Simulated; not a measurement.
## Run report: Ni, geometry relaxation (part 1 of 2)

Ni (Fm-3m, 1 atom in the cell), computed with DFT, PBE, PAW with the program's default frozen-core files, scalar-relativistic, spin-polarised.

The structure was built on a prototype by a generator; it need not be a known phase. It belongs to a series of runs on one base structure; here: cell relaxed at zero pressure. Figures and captions count atoms from 1; the log counts them from 0 in places.

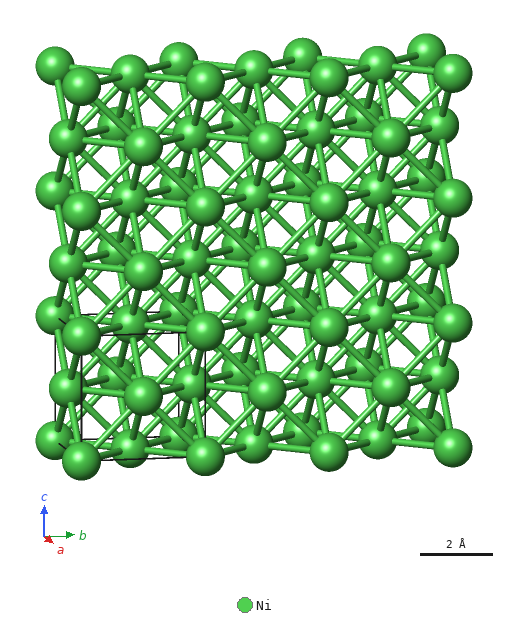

**Figure 1.** The structure as given in the input (ball-and-stick view of the cell 4 times as large as that of the calculation, set on its symmetry axes, repeated 1 × 3 × 3, seen slightly off an axis). Near neighbours in the crystal (not all of them lie inside the picture): Ni has 12 Ni at 2.49 Å.

**Input file**
```yaml
crystal:
  lattice:
    - [0.0, 1.7597012234, 1.7597012234]
    - [1.7597012234, 0.0, 1.7597012234]
    - [1.7597012234, 1.7597012234, 0.0]
  atoms:
    - { symbol: Ni, position: [0.0, 0.0, 0.0], spin: 1.0 }
magnetization:
  spin_polarized: true
kpoints:
  mp_grid: { grid: [19, 19, 19] }
scf:
  occupations: { method: fermi_dirac, width: 0.05 }
hamiltonian:
  xc: pbe
  pseudopotentials: { kind: paw }
output:
  forces: true
  stress: true
  write_density: true
  write_potential: true
  elf: true
  volumetric_format: npy
relax:
  f_tol: 0.005
  max_steps: 40
  cell: {}
```

Run on 2 threads of Arm Neoverse V2, 24 GiB of memory available, shared host.

Launch command:
```bash
dft run input.yaml --threads 2 --pin off --max-ram 7168MiB --backend cpu --events-out ev --progress --plain --runs-dir out
```

**Output**
```
Engine: dft, aarch64-unknown-linux-gnu
Pseudopotentials: kind: paw
Pseudopotential: Ni, paw, valence charge 18, recommended cutoff 420 eV (normal), Ni.paw
Functional definition: PBE
  parameter kappa = 0.804
  parameter beta = 0.06672455060314922
  exchange = pbe_x(kappa = kappa, mu = beta*pi^2/3)
  correlation = pbe_c(beta = beta)
Crystal: 1 atoms, lattice volume = 10.898 Å³
Basis set: ecut = 420 eV, 181 PW (Γ), exchange–correlation on 36×36×36 points (8 copies of the dense FFT grid, shifted against one another)
Bands: 14, of which v1, the nominal top of the filled ones, is band 9 counted from 1 (8 counted from 0)
Symmetry: 48 space group operations
Space group: Fm-3m (ITA 225), of the structure as read, at distance tolerance 2.2e-5 Å
Magnetic group: BNS 225.116 (UNI 1618), of the structure as read, at distance tolerance 2.2e-5 Å
k-points: 220 of 6859
Non-local potential: Ni, projectors of the file, l = 0: 3, l = 1: 2, l = 2: 3, l = 3: 1
PAW form: soft (Blöchl's): semilocal exchange-correlation on the pseudo side does not see the compensation charge
PAW one-centre angular grid: Ni, 590 points (default); XC on 64 Gauss nodes
Initial density: superposition of atomic densities (chi_scale 0.1, normalization cell)
Starting moments: Σ|m| = 1 μB on 1 of 1 site
Initial wavefunctions: pseudopotential atomic-orbital guess
Functional: x = pbe(κ = 0.804, μ = 0.2195149727645171), c = pbe(β = 0.06672455060314922)
SCF iter   1: F=—  HF=-5839.017924 eV  |F-HF|=—  |Δ(HF+E_count)|=         —  Δρ=6.67e-2 (↑3.60e-2 ↓6.67e-2)  dr2=6.88e-1  dr2_m=2.69e-2  M=0.904 μB ∫|m|=0.974 μB  β_m=0.30  ethr=3.10e-3  ⟨swp⟩=5.7  Hψ=32692  notcnv=0
Mixer restart at iter 1: flushing history
preconditioner: auto → none  [metal: Δε(μ)=0.002 eV  Ē_g=15.935 eV  σ=0.050 eV  W_gap=0.01  n_scr=0 (ndim 8)  ℏωp=35.6 eV  f_vac=0.000  D(μ)=1.66/eV (n_scr^D=26)]
SCF iter   2: F=—  HF=-5838.871014 eV  |F-HF|=—  |Δ(HF+E_count)|=   1.47e-1  Δρ=3.88e-2 (↑3.88e-2 ↓3.79e-2)  dr2=2.82e-1  dr2_m=6.48e-3  M=0.830 μB ∫|m|=0.909 μB  β_m=0.24  ethr=3.10e-3  ⟨swp⟩=2.6  Hψ=13035  notcnv=0  defer=147
SCF iter   3: F=—  HF=-5839.042397 eV  |F-HF|=—  |Δ(HF+E_count)|=         —  Δρ=2.70e-2 (↑1.00e-2 ↓2.70e-2)  dr2=3.02e-2  dr2_m=2.16e-2  M=0.762 μB ∫|m|=0.831 μB  β_m=0.24  ethr=1.57e-3  ⟨swp⟩=2.5  Hψ=10543  notcnv=0  defer=147
Mixer restart at iter 3: flushing history
SCF iter   4: F=—  HF=-5839.265908 eV  |F-HF|=—  |Δ(HF+E_count)|=   2.24e-1  Δρ=2.16e-2 (↑7.81e-3 ↓2.16e-2)  dr2=1.67e-2  dr2_m=1.62e-2  M=0.749 μB ∫|m|=0.823 μB  β_m=0.62  ethr=1.68e-4  ⟨swp⟩=2.5  Hψ=10600  notcnv=0  defer=147
SCF iter   5: F=—  HF=-5839.715715 eV  |F-HF|=—  |Δ(HF+E_count)|=   4.50e-1  Δρ=2.27e-2 (↑6.35e-3 ↓2.27e-2)  dr2=5.15e-2  dr2_m=8.12e-3  M=0.670 μB ∫|m|=0.760 μB  β_m=0.76  ethr=9.30e-5  ⟨swp⟩=2.3  Hψ=12222  notcnv=0  defer=148
SCF iter   6: F=—  HF=-5839.727895 eV  |F-HF|=—  |Δ(HF+E_count)|=   1.22e-2  Δρ=1.97e-2 (↑1.88e-2 ↓1.97e-2)  dr2=8.76e-2  dr2_m=1.47e-4  M=0.652 μB ∫|m|=0.749 μB  β_m=0.63  ethr=9.30e-5  ⟨swp⟩=2.9  Hψ=15875  notcnv=0  defer=183
SCF iter   7: F=—  HF=-5839.728255 eV  |F-HF|=—  |Δ(HF+E_count)|=   3.60e-4  Δρ=1.39e-2 (↑1.03e-2 ↓1.39e-2)  dr2=3.58e-2  dr2_m=4.36e-4  M=0.652 μB ∫|m|=0.747 μB  β_m=0.81  ethr=9.30e-5  ⟨swp⟩=2.3  Hψ=10113  notcnv=0  defer=193
SCF iter   8: F=—  HF=-5839.726973 eV  |F-HF|=—  |Δ(HF+E_count)|=   1.28e-3  Δρ=2.92e-3 (↑2.28e-3 ↓2.92e-3)  dr2=1.63e-3  dr2_m=1.45e-5  M=0.655 μB ∫|m|=0.747 μB  β_m=0.91  ethr=9.30e-5  ⟨swp⟩=2.2  Hψ=9936  notcnv=0  defer=193
SCF iter   9: F=—  HF=-5839.726887 eV  |F-HF|=—  |Δ(HF+E_count)|=   8.54e-5  Δρ=1.99e-4 (↑1.99e-4 ↓1.06e-4)  dr2=5.84e-6  dr2_m=2.39e-7  M=0.654 μB ∫|m|=0.746 μB  β_m=0.95  ethr=9.07e-6  ⟨swp⟩=2.1  Hψ=9021  notcnv=0  defer=193
SCF iter  10: F=—  HF=-5839.726889 eV  |F-HF|=—  |Δ(HF+E_count)|=   1.40e-6  Δρ=2.64e-5 (↑2.64e-5 ↓1.27e-5)  dr2=3.41e-8  dr2_m=3.19e-8  M=0.654 μB ∫|m|=0.746 μB  β_m=0.98  ethr=3.24e-8  ⟨swp⟩=2.3  Hψ=10102  notcnv=0  defer=193
SCF iter  11: F=-5839.726889 eV  HF=-5839.726889 eV  |F-HF|=2.80e-9  |Δ(HF+E_count)|=   1.06e-8  Δρ=7.37e-6 (↑3.33e-6 ↓7.37e-6)  dr2=6.95e-9  dr2_m=1.26e-9  M=0.654 μB ∫|m|=0.746 μB  ethr=1.89e-10  ⟨swp⟩=5.1  Hψ=30909  notcnv=0
SCF 1 converged in 11 iterations: F = -5839.726889 eV  dr2 = 6.95e-9
  greatest PAW one-centre occupation: 1.001 electrons in one spin orbital (limit 2), on the Ni atom at site 0 (counted from 0), in its partial waves of l = 1
relax step   1: F+E_penalty+E_count = -5839.72688852 eV  Δ(F+E_penalty+E_count) = +0.000e0 eV  max|allowed force component| = 0.000e0 eV/Å  Δτ_max = 0.0000 Å  P = +0.060 GPa  Ω = 10.898 Å³  (11 SCF iters, dr2 threshold 1.00e-7 eV, accepted)
Crystal: 1 atoms, lattice volume = 10.900 Å³
Initial density: handed on by an earlier stage of this run
Starting moments: Σ|m| = 1 μB on 1 of 1 site; this step starts from the density that it was given
Initial wavefunctions: those handed on with the density
iter 1 solved again at ethr=1.14e-9 eV; its pass at ethr=3.10e-3 eV (dr2=2.04e-7 eV) is discarded
SCF iter   1: F=—  HF=-5839.726888 eV  |F-HF|=—  |Δ(HF+E_count)|=         —  Δρ=2.74e-5 (↑2.38e-5 ↓2.74e-5)  dr2=1.87e-7  dr2_m=7.17e-10  M=0.654 μB ∫|m|=0.746 μB  β_m=0.65  ethr=1.14e-9  ⟨swp⟩=2.3  Hψ=38072  notcnv=0
preconditioner: auto → none  [metal: Δε(μ)=0.001 eV  Ē_g=16.707 eV  σ=0.050 eV  W_gap=0.01  n_scr=0 (ndim 8)  ℏωp=35.6 eV  f_vac=0.000  D(μ)=1.75/eV (n_scr^D=26)]
SCF iter   2: F=—  HF=-5839.726888 eV  |F-HF|=—  |Δ(HF+E_count)|=   5.76e-8  Δρ=4.58e-5 (↑3.70e-5 ↓4.58e-5)  dr2=3.76e-7  dr2_m=2.52e-9  M=0.654 μB ∫|m|=0.746 μB  β_m=0.30  ethr=1.04e-9  ⟨swp⟩=2.5  Hψ=10062  notcnv=0
SCF iter   3: F=—  HF=-5839.726888 eV  |F-HF|=—  |Δ(HF+E_count)|=   1.21e-7  Δρ=3.96e-6 (↑3.96e-6 ↓2.49e-6)  dr2=1.92e-9  dr2_m=3.48e-10  M=0.654 μB ∫|m|=0.746 μB  β_m=0.47  ethr=1.04e-9  ⟨swp⟩=2.1  Hψ=8462  notcnv=0
SCF iter   4: F=—  HF=-5839.726888 eV  |F-HF|=—  |Δ(HF+E_count)|=   5.97e-9  Δρ=4.63e-6 (↑1.23e-6 ↓4.63e-6)  dr2=9.04e-10  dr2_m=7.66e-10  M=0.654 μB ∫|m|=0.746 μB  β_m=0.74  ethr=1.07e-11  ⟨swp⟩=2.0  Hψ=9814  notcnv=0
SCF iter   5: F=—  HF=-5839.726888 eV  |F-HF|=—  |Δ(HF+E_count)|=   4.88e-9  Δρ=5.06e-6 (↑9.17e-7 ↓5.06e-6)  dr2=1.88e-9  dr2_m=5.52e-10  M=0.654 μB ∫|m|=0.746 μB  β_m=0.87  ethr=5.02e-12  ⟨swp⟩=1.2  Hψ=6545  notcnv=0
SCF iter   6: F=-5839.726888 eV  HF=-5839.726888 eV  |F-HF|=6.26e-9  |Δ(HF+E_count)|=   3.98e-9  Δρ=8.19e-6 (↑3.13e-6 ↓8.19e-6)  dr2=8.00e-9  dr2_m=7.64e-10  M=0.654 μB ∫|m|=0.746 μB  ethr=5.02e-12  ⟨swp⟩=4.1  Hψ=30450  notcnv=0
SCF 2 converged in 6 iterations: F = -5839.726888 eV  dr2 = 8.00e-9
relax step   2: F+E_penalty+E_count = -5839.72688837 eV  Δ(F+E_penalty+E_count) = +1.510e-7 eV  max|allowed force component| = 0.000e0 eV/Å  Δτ_max = 0.0000 Å  P = +0.031 GPa  Ω = 10.900 Å³  energy of the carried Pulay correction = -6.052e-7 eV  (6 SCF iters, dr2 threshold 9.12e-9 eV, accepted)
Initial wavefunctions: pseudopotential atomic-orbital guess (no wavefunctions were taken with the density)
iter 1 solved again at ethr=1.20e-7 eV; its pass at ethr=3.10e-3 eV (dr2=2.17e-5 eV) is discarded
SCF iter   1: F=—  HF=-5839.726889 eV  |F-HF|=—  |Δ(HF+E_count)|=         —  Δρ=2.80e-6 (↑1.04e-6 ↓2.80e-6)  dr2=9.32e-10  dr2_m=9.86e-11  M=0.654 μB ∫|m|=0.746 μB  β_m=0.65  ethr=1.20e-7  ⟨swp⟩=2.6  Hψ=46396  notcnv=0
eigensolver tolerance schedule: the retry pair's looser diagonalisation over-reported the residual by 23246.61 of it (diagonalisation noise at 9.23 of the residual, at the tolerance the schedule requests for it); recorded, not acted on — ethr = c·dr2/N_el stays at c = 1.0e-1
SCF iter   2: F=—  HF=-5839.726888 eV  |F-HF|=—  |Δ(HF+E_count)|=   8.52e-7  Δρ=2.19e-6 (↑2.19e-6 ↓5.03e-7)  dr2=2.98e-10  dr2_m=1.02e-10  M=0.654 μB ∫|m|=0.746 μB  β_m=0.40  ethr=5.18e-12  ⟨swp⟩=3.0  Hψ=13037  notcnv=0
SCF iter   3: F=—  HF=-5839.726888 eV  |F-HF|=—  |Δ(HF+E_count)|=  1.02e-10  Δρ=1.91e-6 (↑3.87e-7 ↓1.91e-6)  dr2=2.08e-10  dr2_m=1.13e-10  M=0.654 μB ∫|m|=0.746 μB  β_m=0.59  ethr=1.66e-12  ⟨swp⟩=2.5  Hψ=9883  notcnv=0
SCF iter   4: F=—  HF=-5839.726888 eV  |F-HF|=—  |Δ(HF+E_count)|=  4.23e-10  Δρ=8.59e-7 (↑8.59e-7 ↓2.44e-7)  dr2=5.24e-11  dr2_m=1.09e-11  M=0.654 μB ∫|m|=0.746 μB  β_m=0.57  ethr=1.16e-12  ⟨swp⟩=2.1  Hψ=9713  notcnv=0
SCF iter   5: F=—  HF=-5839.726888 eV  |F-HF|=—  |Δ(HF+E_count)|=  1.40e-10  Δρ=5.40e-7 (↑5.40e-7 ↓5.15e-7)  dr2=5.63e-11  dr2_m=1.63e-13  M=0.654 μB ∫|m|=0.746 μB  β_m=0.78  ethr=1.00e-12  ⟨swp⟩=1.0  Hψ=6180  notcnv=0
SCF iter   6: F=—  HF=-5839.726888 eV  |F-HF|=—  |Δ(HF+E_count)|=  1.82e-12  Δρ=1.24e-7 (↑1.24e-7 ↓3.87e-8)  dr2=1.08e-12  dr2_m=2.03e-13  M=0.654 μB ∫|m|=0.746 μB  β_m=0.87  ethr=1.00e-12  ⟨swp⟩=1.0  Hψ=6160  notcnv=0
SCF iter   7: F=-5839.726888 eV  HF=-5839.726888 eV  |F-HF|=9.09e-13  |Δ(HF+E_count)|=  5.46e-12  Δρ=4.57e-8 (↑9.04e-9 ↓4.57e-8)  dr2=1.56e-13  dr2_m=5.54e-14  M=0.654 μB ∫|m|=0.746 μB  ethr=1.00e-12  ⟨swp⟩=3.0  Hψ=21678  notcnv=0
SCF 3 converged in 7 iterations: F = -5839.726888 eV  dr2 = 1.56e-13
relax step   3: F+E_penalty+E_count = -5839.72688837 eV  Δ(F+E_penalty+E_count) = -4.974e-9 eV  max|allowed force component| = 0.000e0 eV/Å  Δτ_max = 0.0000 Å  P = +0.030 GPa  Ω = 10.900 Å³  stress off target by 3.01e-2 GPa  SCF on the basis re-selected at this cell (its energy is not comparable with the rows above)  (7 SCF iters)
```

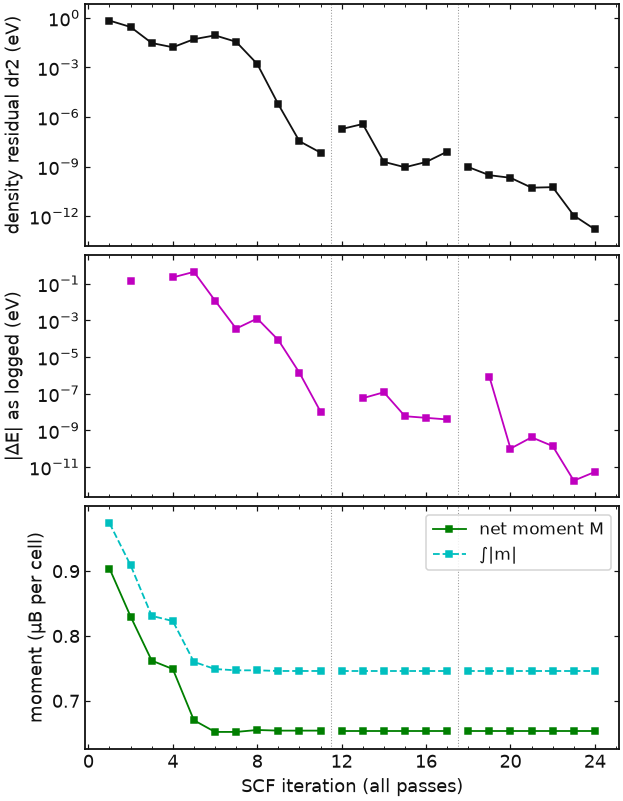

**Figure 2.** Convergence of the self-consistent field: density residual dr2, size of the energy change and magnetic moment against the SCF iteration. The dotted lines part the SCF passes of the relaxation: geometry steps, rejected trials and re-solves on a re-selected basis. The passes take 11, 6 and 7 iterations. The net moment goes from 0.9 to 0.7 μB per cell.

```
basis re-selected at this cell: Δ(F+E_penalty+E_count) = -4.974e-9 eV, ΔP = -0.001 GPa vs the last step (what re-selecting the basis moved, of the pressure what is left beyond the Pulay correction that the steps carried, after the strain that the cell walked since its last selection, with what the two solves' SCF thresholds leave and, on support functions, any second-order correction that the steps lacked; it is no measure of the basis error at this ecutwfc). This SCF's stress stands 3.01e-2 GPa from its target on what of the cell is left free (relax.cell.stress_tol is 5.00e-2 GPa) and its largest allowed force component is 0.00e0 eV/Å (relax.f_tol is 5.00e-3 eV/Å): within both
SCF converged after 7 iterations
Magnetization: 0.6545 μB (9.3272 up, 8.6728 down)
Absolute magnetization: 0.7472 μB (∫|ρ↑−ρ↓|, with the PAW one-centre terms)
Spin contamination: 0.0075 ħ² per cell (⟨S²⟩ above its minimum at these occupations)
Per-site moments (μB) at R_I (Å): [(0.6938199570462552, 1.0265962627606842)]
Free energy (F): -5839.726888 eV
Harris-Foulkes:  -5839.726888 eV  (|F-HF|=9.09e-13)
Internal energy: -5839.712459 eV  (E = F + TS)
E sigma→0 (E₀):  -5839.719674 eV
Entropy (-TS):   -0.014430 eV (-14.430 meV/atom)
Fermi energy:    18.152315 eV
```

Run time: the run behind this needed 7.2 s on 2 threads of Arm Neoverse V2. The machine was shared, so the time is rough. The program was a development build.
